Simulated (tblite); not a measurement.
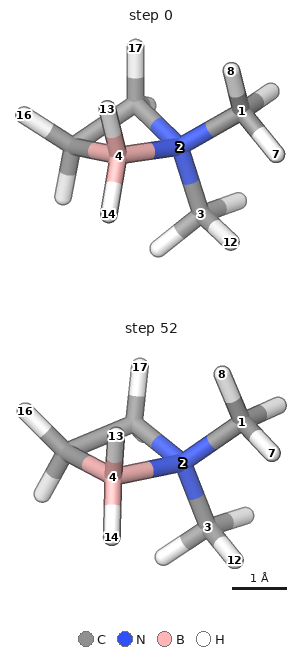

The structure of C4H12BN before (top) and after (bottom) a relaxation, at one scale.

The picture is a stick view, seen from a free direction.

Method: tblite, GFN2-xTB geometry optimisation, gas phase. 

**Describe what moved and what it gained.**

The energy falls by 101.9 kJ/mol in 52 geometry steps. An H atom moves most after the best rigid fit: 0.49 Å. Largest moves by element: H 0.49 Å, C 0.22 Å, B 0.19 Å, N 0.08 Å. Near-neighbour distances that change, for instance: B–N 1.517 → 1.672 Å, C–N 1.438 → 1.480 Å, C–H 1.129 → 1.089 Å, B–H 1.160 → 1.186 Å. Among the angles between lasting bonds that change: C–B–H 107.5° → 119.2°, B–C–H 108.9° → 119.1°, N–B–H 117.3° → 108.0°.

Timing: the GFN2-xTB geometry optimisation behind this (18 atoms in its input) took 0.42 s of wall time on one thread of Arm Neoverse N1, with a peak memory of 0.18 GiB. The host was shared, so the time is rough.
